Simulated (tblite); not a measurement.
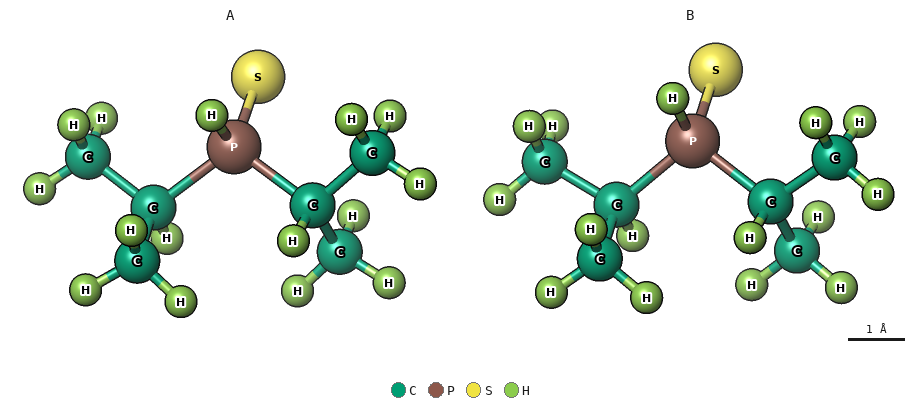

Two geometries of C6H15PS, drawn at one scale. One is the start of a relaxation, the other its converged end. A ball-and-stick model, seen face on.

Level of theory: GFN2-xTB geometry optimisation, gas phase in tblite. 

Question: Which of the two is the end point?

Answer: Structure A is the relaxed one. An H atom moves most after the best rigid fit: 0.31 Å. Largest moves by element: H 0.31 Å, S 0.14 Å, P 0.13 Å, C 0.11 Å. Near-neighbour distances that change, for instance: H–P 1.430 → 1.406 Å, P–S 1.953 → 1.930 Å, C–H 1.110 → 1.088 Å, C–C 1.544 → 1.526 Å. Bond angles that change, for instance: S–P–H 106.3° → 115.2°, C–P–H 109.2° → 100.3°, C–P–H 108.4° → 100.3°. Over 60 geometry steps the energy falls by 24.5 kJ/mol.

The GFN2-xTB geometry optimisation behind this (23 atoms in its input) took 0.45 s of wall time on one thread of Arm Neoverse V2, with a peak memory of 0.18 GiB. The host was shared with other jobs, which can slow a run.
